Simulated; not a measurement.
**Run report: HfF$_{4}$, molecular dynamics (part 1 of 2)**

- system: HfF$_{4}$
- method: RKS PBE0/def2-SVPD

It belongs to a series of runs on one base structure; here: dynamics from the start. Figures and captions count atoms from 1; the log counts them from 0 in places.

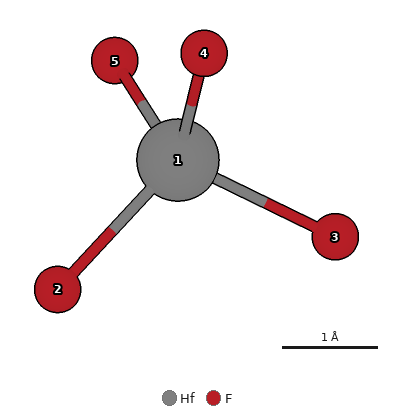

The starting structure (ball-and-stick view, seen at a tilt; atoms are numbered from 1 in the order of the input). Sticks mark near contacts.

The input:
```yaml
crystal:
  periodic: [false, false, false]
  atoms:
    - { symbol: Hf, position_ang: [0.000423, 0.0, 0.000438] }
    - { symbol: F, position_ang: [0.000104, 0.0, 1.910698] }
    - { symbol: F, position_ang: [1.801498, 0.0, -0.636163] }
    - { symbol: F, position_ang: [-0.900062, 1.559656, -0.636436] }
    - { symbol: F, position_ang: [-0.900062, -1.559656, -0.636436] }
basis:
  gaussian: { orbitals: def2-SVPD }
hamiltonian:
  xc: pbe0
md:
  timestep: 1.0
  n_steps: 150
  ensemble: nve
  temperature: 400.0
  initial_velocities: maxwell_boltzmann
  seed: 391605
```

Launched with:
```bash
dft run input.yaml --threads 2 --pin off --max-ram 3072MiB --backend cpu --events-out ev --progress --plain --runs-dir out
```

Log:
```
Engine: dft, aarch64-unknown-linux-gnu
Functional definition: PBE0
  parameter a = 0.25
  parameter kappa = 0.804
  parameter beta = 0.06672455060314922
  exchange = (1 - a)*pbe_x(kappa = kappa, mu = beta*pi^2/3) + a*exact_x
  correlation = pbe_c(beta = beta)
1086 factors; their error is unknown
mean field evaluation 1: about -12156.5568 eV, gradient 7.2e1 eV
mean field evaluation 2: about -12122.3979 eV, gradient 1.7e2 eV
mean field evaluation 4: about -12164.8940 eV, gradient 1.9e0 eV
mean field evaluation 8: about -12164.9090 eV, gradient 1.4e-2 eV
mean field evaluation 16: about -12165.0702 eV, gradient 4.6e-5 eV
mean field -12165.07024468 eV, -447.0580857113 hartree, gradient 4.6e-5 eV, S^2 0.000000; 0 other end points of the search recorded, 0 dependent functions left out
the calculation of the forces begins
reference -12165.07028351 eV, -447.0580871383 hartree; 24, 24 occupied and 103, 103 virtual orbitals, 1086 factors
md step     0: t =     0.00 fs  T =   400.0 K  F+E_penalty+E_count = -12165.07024468 eV  E_kin = 0.155112 eV  conserved = -12164.91513268 eV  (26 SCF iters)
these checks for a lower state are left out or cut short: starts, cluster_reference, orbital_swaps, neighbouring_geometries, increment
1086 factors; their error is unknown
mean field -12165.06943825 eV, -447.0580560756 hartree, gradient 1.3e-5 eV, S^2 0.000000; 0 other end points of the search recorded, 0 dependent functions left out
the calculation of the forces begins
reference -12165.06947711 eV, -447.0580575035 hartree; 24, 24 occupied and 103, 103 virtual orbitals, 1086 factors
md step     1: t =     1.00 fs  T =   397.9 K  F+E_penalty+E_count = -12165.06943825 eV  E_kin = 0.154306 eV  conserved = -12164.91513230 eV  (28 SCF iters)
[... from here on the SCF iterations and repeated set-up lines of each step are left out, up to the last step ...]
md step     2: t =     2.00 fs  T =   391.6 K  F+E_penalty+E_count = -12165.06697760 eV  E_kin = 0.151852 eV  conserved = -12164.91512578 eV  (28 SCF iters)
md step     3: t =     3.00 fs  T =   381.3 K  F+E_penalty+E_count = -12165.06297595 eV  E_kin = 0.147863 eV  conserved = -12164.91511312 eV  (28 SCF iters)
md step     4: t =     4.00 fs  T =   367.6 K  F+E_penalty+E_count = -12165.05764291 eV  E_kin = 0.142548 eV  conserved = -12164.91509481 eV  (28 SCF iters)
md step     5: t =     5.00 fs  T =   351.2 K  F+E_penalty+E_count = -12165.05127617 eV  E_kin = 0.136204 eV  conserved = -12164.91507189 eV  (28 SCF iters)
md step     6: t =     6.00 fs  T =   333.2 K  F+E_penalty+E_count = -12165.04424520 eV  E_kin = 0.129199 eV  conserved = -12164.91504582 eV  (28 SCF iters)
md step     7: t =     7.00 fs  T =   314.5 K  F+E_penalty+E_count = -12165.03696729 eV  E_kin = 0.121949 eV  conserved = -12164.91501853 eV  (29 SCF iters)
md step     8: t =     8.00 fs  T =   296.3 K  F+E_penalty+E_count = -12165.02987731 eV  E_kin = 0.114885 eV  conserved = -12164.91499219 eV  (28 SCF iters)
md step     9: t =     9.00 fs  T =   279.6 K  F+E_penalty+E_count = -12165.02339351 eV  E_kin = 0.108424 eV  conserved = -12164.91496904 eV  (28 SCF iters)
md step    10: t =    10.00 fs  T =   265.4 K  F+E_penalty+E_count = -12165.01788255 eV  E_kin = 0.102931 eV  conserved = -12164.91495113 eV  (27 SCF iters)
md step    11: t =    11.00 fs  T =   254.5 K  F+E_penalty+E_count = -12165.01362769 eV  E_kin = 0.098688 eV  conserved = -12164.91494005 eV  (27 SCF iters)
md step    12: t =    12.00 fs  T =   247.2 K  F+E_penalty+E_count = -12165.01080381 eV  E_kin = 0.095867 eV  conserved = -12164.91493680 eV  (27 SCF iters)
md step    13: t =    13.00 fs  T =   243.7 K  F+E_penalty+E_count = -12165.00946214 eV  E_kin = 0.094521 eV  conserved = -12164.91494160 eV  (28 SCF iters)
md step    14: t =    14.00 fs  T =   243.9 K  F+E_penalty+E_count = -12165.00952688 eV  E_kin = 0.094573 eV  conserved = -12164.91495386 eV  (29 SCF iters)
md step    15: t =    15.00 fs  T =   247.1 K  F+E_penalty+E_count = -12165.01080393 eV  E_kin = 0.095832 eV  conserved = -12164.91497233 eV  (28 SCF iters)
md step    16: t =    16.00 fs  T =   252.7 K  F+E_penalty+E_count = -12165.01300052 eV  E_kin = 0.098005 eV  conserved = -12164.91499519 eV  (28 SCF iters)
md step    17: t =    17.00 fs  T =   259.8 K  F+E_penalty+E_count = -12165.01575332 eV  E_kin = 0.100733 eV  conserved = -12164.91502031 eV  (28 SCF iters)
md step    18: t =    18.00 fs  T =   267.2 K  F+E_penalty+E_count = -12165.01866146 eV  E_kin = 0.103616 eV  conserved = -12164.91504549 eV  (28 SCF iters)
md step    19: t =    19.00 fs  T =   274.0 K  F+E_penalty+E_count = -12165.02132086 eV  E_kin = 0.106252 eV  conserved = -12164.91506874 eV  (28 SCF iters)
md step    20: t =    20.00 fs  T =   279.2 K  F+E_penalty+E_count = -12165.02335603 eV  E_kin = 0.108268 eV  conserved = -12164.91508836 eV  (28 SCF iters)
md step    21: t =    21.00 fs  T =   282.0 K  F+E_penalty+E_count = -12165.02444700 eV  E_kin = 0.109344 eV  conserved = -12164.91510312 eV  (28 SCF iters)
md step    22: t =    22.00 fs  T =   281.7 K  F+E_penalty+E_count = -12165.02434900 eV  E_kin = 0.109237 eV  conserved = -12164.91511229 eV  (28 SCF iters)
md step    23: t =    23.00 fs  T =   278.0 K  F+E_penalty+E_count = -12165.02290454 eV  E_kin = 0.107789 eV  conserved = -12164.91511566 eV  (28 SCF iters)
md step    24: t =    24.00 fs  T =   270.6 K  F+E_penalty+E_count = -12165.02004777 eV  E_kin = 0.104934 eV  conserved = -12164.91511340 eV  (28 SCF iters)
md step    25: t =    25.00 fs  T =   259.7 K  F+E_penalty+E_count = -12165.01580217 eV  E_kin = 0.100696 eV  conserved = -12164.91510606 eV  (28 SCF iters)
md step    26: t =    26.00 fs  T =   245.4 K  F+E_penalty+E_count = -12165.01027267 eV  E_kin = 0.095178 eV  conserved = -12164.91509441 eV  (28 SCF iters)
md step    27: t =    27.00 fs  T =   228.4 K  F+E_penalty+E_count = -12165.00363374 eV  E_kin = 0.088554 eV  conserved = -12164.91507940 eV  (28 SCF iters)
md step    28: t =    28.00 fs  T =   209.0 K  F+E_penalty+E_count = -12164.99611493 eV  E_kin = 0.081053 eV  conserved = -12164.91506204 eV  (28 SCF iters)
md step    29: t =    29.00 fs  T =   188.1 K  F+E_penalty+E_count = -12164.98798501 eV  E_kin = 0.072942 eV  conserved = -12164.91504334 eV  (28 SCF iters)
md step    30: t =    30.00 fs  T =   166.4 K  F+E_penalty+E_count = -12164.97953607 eV  E_kin = 0.064512 eV  conserved = -12164.91502425 eV  (28 SCF iters)
md step    31: t =    31.00 fs  T =   144.6 K  F+E_penalty+E_count = -12164.97106808 eV  E_kin = 0.056062 eV  conserved = -12164.91500564 eV  (28 SCF iters)
md step    32: t =    32.00 fs  T =   123.5 K  F+E_penalty+E_count = -12164.96287491 eV  E_kin = 0.047887 eV  conserved = -12164.91498831 eV  (29 SCF iters)
md step    33: t =    33.00 fs  T =   103.8 K  F+E_penalty+E_count = -12164.95523156 eV  E_kin = 0.040259 eV  conserved = -12164.91497287 eV  (29 SCF iters)
md step    34: t =    34.00 fs  T =    86.2 K  F+E_penalty+E_count = -12164.94838347 eV  E_kin = 0.033424 eV  conserved = -12164.91495990 eV  (29 SCF iters)
md step    35: t =    35.00 fs  T =    71.1 K  F+E_penalty+E_count = -12164.94253729 eV  E_kin = 0.027587 eV  conserved = -12164.91494984 eV  (29 SCF iters)
md step    36: t =    36.00 fs  T =    59.1 K  F+E_penalty+E_count = -12164.93785361 eV  E_kin = 0.022911 eV  conserved = -12164.91494301 eV  (29 SCF iters)
md step    37: t =    37.00 fs  T =    50.3 K  F+E_penalty+E_count = -12164.93444148 eV  E_kin = 0.019502 eV  conserved = -12164.91493964 eV  (29 SCF iters)
md step    38: t =    38.00 fs  T =    44.9 K  F+E_penalty+E_count = -12164.93235468 eV  E_kin = 0.017415 eV  conserved = -12164.91493984 eV  (29 SCF iters)
md step    39: t =    39.00 fs  T =    42.9 K  F+E_penalty+E_count = -12164.93158989 eV  E_kin = 0.016646 eV  conserved = -12164.91494362 eV  (30 SCF iters)
md step    40: t =    40.00 fs  T =    44.2 K  F+E_penalty+E_count = -12164.93208666 eV  E_kin = 0.017136 eV  conserved = -12164.91495086 eV  (30 SCF iters)
md step    41: t =    41.00 fs  T =    48.4 K  F+E_penalty+E_count = -12164.93372936 eV  E_kin = 0.018768 eV  conserved = -12164.91496134 eV  (29 SCF iters)
md step    42: t =    42.00 fs  T =    55.1 K  F+E_penalty+E_count = -12164.93635104 eV  E_kin = 0.021376 eV  conserved = -12164.91497470 eV  (30 SCF iters)
md step    43: t =    43.00 fs  T =    63.8 K  F+E_penalty+E_count = -12164.93973944 eV  E_kin = 0.024749 eV  conserved = -12164.91499046 eV  (30 SCF iters)
md step    44: t =    44.00 fs  T =    73.8 K  F+E_penalty+E_count = -12164.94364499 eV  E_kin = 0.028637 eV  conserved = -12164.91500797 eV  (29 SCF iters)
md step    45: t =    45.00 fs  T =    84.5 K  F+E_penalty+E_count = -12164.94779110 eV  E_kin = 0.032765 eV  conserved = -12164.91502655 eV  (28 SCF iters)
md step    46: t =    46.00 fs  T =    95.0 K  F+E_penalty+E_count = -12164.95188618 eV  E_kin = 0.036841 eV  conserved = -12164.91504528 eV  (28 SCF iters)
md step    47: t =    47.00 fs  T =   104.6 K  F+E_penalty+E_count = -12164.95563797 eV  E_kin = 0.040575 eV  conserved = -12164.91506322 eV  (28 SCF iters)
md step    48: t =    48.00 fs  T =   112.7 K  F+E_penalty+E_count = -12164.95876910 eV  E_kin = 0.043690 eV  conserved = -12164.91507929 eV  (28 SCF iters)
md step    49: t =    49.00 fs  T =   118.5 K  F+E_penalty+E_count = -12164.96103379 eV  E_kin = 0.045941 eV  conserved = -12164.91509244 eV  (28 SCF iters)
md step    50: t =    50.00 fs  T =   121.5 K  F+E_penalty+E_count = -12164.96223477 eV  E_kin = 0.047133 eV  conserved = -12164.91510163 eV  (29 SCF iters)
md step    51: t =    51.00 fs  T =   121.5 K  F+E_penalty+E_count = -12164.96223927 eV  E_kin = 0.047133 eV  conserved = -12164.91510594 eV  (28 SCF iters)
md step    52: t =    52.00 fs  T =   118.3 K  F+E_penalty+E_count = -12164.96099293 eV  E_kin = 0.045888 eV  conserved = -12164.91510471 eV  (29 SCF iters)
md step    53: t =    53.00 fs  T =   112.0 K  F+E_penalty+E_count = -12164.95853002 eV  E_kin = 0.043432 eV  conserved = -12164.91509754 eV  (28 SCF iters)
md step    54: t =    54.00 fs  T =   102.9 K  F+E_penalty+E_count = -12164.95497852 eV  E_kin = 0.039894 eV  conserved = -12164.91508453 eV  (28 SCF iters)
md step    55: t =    55.00 fs  T =    91.5 K  F+E_penalty+E_count = -12164.95055846 eV  E_kin = 0.035492 eV  conserved = -12164.91506618 eV  (28 SCF iters)
md step    56: t =    56.00 fs  T =    78.7 K  F+E_penalty+E_count = -12164.94557281 eV  E_kin = 0.030529 eV  conserved = -12164.91504356 eV  (28 SCF iters)
md step    57: t =    57.00 fs  T =    65.4 K  F+E_penalty+E_count = -12164.94039042 eV  E_kin = 0.025372 eV  conserved = -12164.91501818 eV  (28 SCF iters)
md step    58: t =    58.00 fs  T =    52.7 K  F+E_penalty+E_count = -12164.93542173 eV  E_kin = 0.020430 eV  conserved = -12164.91499197 eV  (28 SCF iters)
md step    59: t =    59.00 fs  T =    41.6 K  F+E_penalty+E_count = -12164.93108839 eV  E_kin = 0.016121 eV  conserved = -12164.91496702 eV  (28 SCF iters)
md step    60: t =    60.00 fs  T =    33.1 K  F+E_penalty+E_count = -12164.92778968 eV  E_kin = 0.012844 eV  conserved = -12164.91494553 eV  (28 SCF iters)
md step    61: t =    61.00 fs  T =    28.2 K  F+E_penalty+E_count = -12164.92586837 eV  E_kin = 0.010939 eV  conserved = -12164.91492946 eV  (30 SCF iters)
md step    62: t =    62.00 fs  T =    27.5 K  F+E_penalty+E_count = -12164.92558020 eV  E_kin = 0.010660 eV  conserved = -12164.91492034 eV  (31 SCF iters)
md step    63: t =    63.00 fs  T =    31.3 K  F+E_penalty+E_count = -12164.92707023 eV  E_kin = 0.012151 eV  conserved = -12164.91491904 eV  (31 SCF iters)
md step    64: t =    64.00 fs  T =    39.8 K  F+E_penalty+E_count = -12164.93035909 eV  E_kin = 0.015433 eV  conserved = -12164.91492570 eV  (30 SCF iters)
md step    65: t =    65.00 fs  T =    52.6 K  F+E_penalty+E_count = -12164.93534095 eV  E_kin = 0.020401 eV  conserved = -12164.91493970 eV  (30 SCF iters)
md step    66: t =    66.00 fs  T =    69.2 K  F+E_penalty+E_count = -12164.94179313 eV  E_kin = 0.026833 eV  conserved = -12164.91495974 eV  (28 SCF iters)
md step    67: t =    67.00 fs  T =    88.7 K  F+E_penalty+E_count = -12164.94939643 eV  E_kin = 0.034412 eV  conserved = -12164.91498400 eV  (29 SCF iters)
md step    68: t =    68.00 fs  T =   110.3 K  F+E_penalty+E_count = -12164.95776325 eV  E_kin = 0.042753 eV  conserved = -12164.91501041 eV  (28 SCF iters)
md step    69: t =    69.00 fs  T =   132.6 K  F+E_penalty+E_count = -12164.96647033 eV  E_kin = 0.051434 eV  conserved = -12164.91503679 eV  (28 SCF iters)
md step    70: t =    70.00 fs  T =   154.8 K  F+E_penalty+E_count = -12164.97509240 eV  E_kin = 0.060031 eV  conserved = -12164.91506124 eV  (28 SCF iters)
md step    71: t =    71.00 fs  T =   175.7 K  F+E_penalty+E_count = -12164.98323315 eV  E_kin = 0.068151 eV  conserved = -12164.91508210 eV  (28 SCF iters)
md step    72: t =    72.00 fs  T =   194.6 K  F+E_penalty+E_count = -12164.99055138 eV  E_kin = 0.075453 eV  conserved = -12164.91509816 eV  (28 SCF iters)
md step    73: t =    73.00 fs  T =   210.6 K  F+E_penalty+E_count = -12164.99678031 eV  E_kin = 0.081672 eV  conserved = -12164.91510874 eV  (28 SCF iters)
md step    74: t =    74.00 fs  T =   223.4 K  F+E_penalty+E_count = -12165.00173928 eV  E_kin = 0.086626 eV  conserved = -12164.91511359 eV  (28 SCF iters)
md step    75: t =    75.00 fs  T =   232.7 K  F+E_penalty+E_count = -12165.00533811 eV  E_kin = 0.090225 eV  conserved = -12164.91511291 eV  (28 SCF iters)
md step    76: t =    76.00 fs  T =   238.5 K  F+E_penalty+E_count = -12165.00757483 eV  E_kin = 0.092468 eV  conserved = -12164.91510722 eV  (28 SCF iters)
md step    77: t =    77.00 fs  T =   240.9 K  F+E_penalty+E_count = -12165.00852799 eV  E_kin = 0.093431 eV  conserved = -12164.91509728 eV  (28 SCF iters)
md step    78: t =    78.00 fs  T =   240.5 K  F+E_penalty+E_count = -12165.00834517 eV  E_kin = 0.093261 eV  conserved = -12164.91508400 eV  (28 SCF iters)
md step    79: t =    79.00 fs  T =   237.7 K  F+E_penalty+E_count = -12165.00722888 eV  E_kin = 0.092161 eV  conserved = -12164.91506835 eV  (26 SCF iters)
md step    80: t =    80.00 fs  T =   233.0 K  F+E_penalty+E_count = -12165.00542136 eV  E_kin = 0.090370 eV  conserved = -12164.91505129 eV  (29 SCF iters)
md step    81: t =    81.00 fs  T =   227.3 K  F+E_penalty+E_count = -12165.00318931 eV  E_kin = 0.088156 eV  conserved = -12164.91503373 eV  (28 SCF iters)
md step    82: t =    82.00 fs  T =   221.2 K  F+E_penalty+E_count = -12165.00080928 eV  E_kin = 0.085793 eV  conserved = -12164.91501652 eV  (28 SCF iters)
md step    83: t =    83.00 fs  T =   215.5 K  F+E_penalty+E_count = -12164.99855406 eV  E_kin = 0.083554 eV  conserved = -12164.91500035 eV  (29 SCF iters)
md step    84: t =    84.00 fs  T =   210.7 K  F+E_penalty+E_count = -12164.99668069 eV  E_kin = 0.081695 eV  conserved = -12164.91498591 eV  (29 SCF iters)
md step    85: t =    85.00 fs  T =   207.5 K  F+E_penalty+E_count = -12164.99541956 eV  E_kin = 0.080446 eV  conserved = -12164.91497373 eV  (29 SCF iters)
md step    86: t =    86.00 fs  T =   206.3 K  F+E_penalty+E_count = -12164.99496534 eV  E_kin = 0.080001 eV  conserved = -12164.91496428 eV  (28 SCF iters)
md step    87: t =    87.00 fs  T =   207.6 K  F+E_penalty+E_count = -12164.99546935 eV  E_kin = 0.080511 eV  conserved = -12164.91495791 eV  (28 SCF iters)
md step    88: t =    88.00 fs  T =   211.7 K  F+E_penalty+E_count = -12164.99703370 eV  E_kin = 0.082079 eV  conserved = -12164.91495487 eV  (29 SCF iters)
md step    89: t =    89.00 fs  T =   218.6 K  F+E_penalty+E_count = -12164.99970700 eV  E_kin = 0.084752 eV  conserved = -12164.91495533 eV  (30 SCF iters)
md step    90: t =    90.00 fs  T =   228.3 K  F+E_penalty+E_count = -12165.00348183 eV  E_kin = 0.088523 eV  conserved = -12164.91495932 eV  (28 SCF iters)
md step    91: t =    91.00 fs  T =   240.7 K  F+E_penalty+E_count = -12165.00829410 eV  E_kin = 0.093327 eV  conserved = -12164.91496681 eV  (27 SCF iters)
md step    92: t =    92.00 fs  T =   255.4 K  F+E_penalty+E_count = -12165.01402412 eV  E_kin = 0.099047 eV  conserved = -12164.91497755 eV  (28 SCF iters)
md step    93: t =    93.00 fs  T =   272.1 K  F+E_penalty+E_count = -12165.02050008 eV  E_kin = 0.105509 eV  conserved = -12164.91499125 eV  (29 SCF iters)
md step    94: t =    94.00 fs  T =   290.1 K  F+E_penalty+E_count = -12165.02750337 eV  E_kin = 0.112496 eV  conserved = -12164.91500745 eV  (28 SCF iters)
md step    95: t =    95.00 fs  T =   308.8 K  F+E_penalty+E_count = -12165.03477625 eV  E_kin = 0.119751 eV  conserved = -12164.91502551 eV  (28 SCF iters)
md step    96: t =    96.00 fs  T =   327.5 K  F+E_penalty+E_count = -12165.04203182 eV  E_kin = 0.126987 eV  conserved = -12164.91504476 eV  (28 SCF iters)
md step    97: t =    97.00 fs  T =   345.3 K  F+E_penalty+E_count = -12165.04896601 eV  E_kin = 0.133902 eV  conserved = -12164.91506429 eV  (28 SCF iters)
md step    98: t =    98.00 fs  T =   361.5 K  F+E_penalty+E_count = -12165.05527184 eV  E_kin = 0.140189 eV  conserved = -12164.91508312 eV  (25 SCF iters)
md step    99: t =    99.00 fs  T =   375.4 K  F+E_penalty+E_count = -12165.06065534 eV  E_kin = 0.145555 eV  conserved = -12164.91510016 eV  (28 SCF iters)
md step   100: t =   100.00 fs  T =   386.1 K  F+E_penalty+E_count = -12165.06485274 eV  E_kin = 0.149738 eV  conserved = -12164.91511429 eV  (28 SCF iters)
md step   101: t =   101.00 fs  T =   393.3 K  F+E_penalty+E_count = -12165.06764796 eV  E_kin = 0.152523 eV  conserved = -12164.91512446 eV  (28 SCF iters)
md step   102: t =   102.00 fs  T =   396.5 K  F+E_penalty+E_count = -12165.06888923 eV  E_kin = 0.153759 eV  conserved = -12164.91512974 eV  (28 SCF iters)
md step   103: t =   103.00 fs  T =   395.5 K  F+E_penalty+E_count = -12165.06850344 eV  E_kin = 0.153374 eV  conserved = -12164.91512938 eV  (28 SCF iters)
md step   104: t =   104.00 fs  T =   390.4 K  F+E_penalty+E_count = -12165.06650718 eV  E_kin = 0.151384 eV  conserved = -12164.91512299 eV  (28 SCF iters)
md step   105: t =   105.00 fs  T =   381.4 K  F+E_penalty+E_count = -12165.06301219 eV  E_kin = 0.147902 eV  conserved = -12164.91511061 eV  (28 SCF iters)
md step   106: t =   106.00 fs  T =   369.1 K  F+E_penalty+E_count = -12165.05822435 eV  E_kin = 0.143132 eV  conserved = -12164.91509274 eV  (28 SCF iters)
md step   107: t =   107.00 fs  T =   354.2 K  F+E_penalty+E_count = -12165.05243490 eV  E_kin = 0.137364 eV  conserved = -12164.91507045 eV  (28 SCF iters)
md step   108: t =   108.00 fs  T =   337.7 K  F+E_penalty+E_count = -12165.04600375 eV  E_kin = 0.130959 eV  conserved = -12164.91504522 eV  (28 SCF iters)
md step   109: t =   109.00 fs  T =   320.6 K  F+E_penalty+E_count = -12165.03933544 eV  E_kin = 0.124316 eV  conserved = -12164.91501898 eV  (28 SCF iters)
md step   110: t =   110.00 fs  T =   303.9 K  F+E_penalty+E_count = -12165.03284915 eV  E_kin = 0.117855 eV  conserved = -12164.91499380 eV  (29 SCF iters)
md step   111: t =   111.00 fs  T =   288.8 K  F+E_penalty+E_count = -12165.02694541 eV  E_kin = 0.111974 eV  conserved = -12164.91497188 eV  (29 SCF iters)
md step   112: t =   112.00 fs  T =   276.0 K  F+E_penalty+E_count = -12165.02197215 eV  E_kin = 0.107017 eV  conserved = -12164.91495517 eV  (28 SCF iters)
md step   113: t =   113.00 fs  T =   266.3 K  F+E_penalty+E_count = -12165.01819448 eV  E_kin = 0.103249 eV  conserved = -12164.91494517 eV  (28 SCF iters)
md step   114: t =   114.00 fs  T =   260.0 K  F+E_penalty+E_count = -12165.01577121 eV  E_kin = 0.100828 eV  conserved = -12164.91494276 eV  (27 SCF iters)
md step   115: t =   115.00 fs  T =   257.3 K  F+E_penalty+E_count = -12165.01474120 eV  E_kin = 0.099793 eV  conserved = -12164.91494807 eV  (27 SCF iters)
md step   116: t =   116.00 fs  T =   258.0 K  F+E_penalty+E_count = -12165.01502121 eV  E_kin = 0.100061 eV  conserved = -12164.91496050 eV  (29 SCF iters)
```

Cost: the PBE0/def2-SVPD dynamics run behind this (5 atoms in its input) took 7.5 min (wall time) on 2 threads of Arm Neoverse V2, with a peak memory of 0.28 GiB. The host was shared, and the program was a development build.
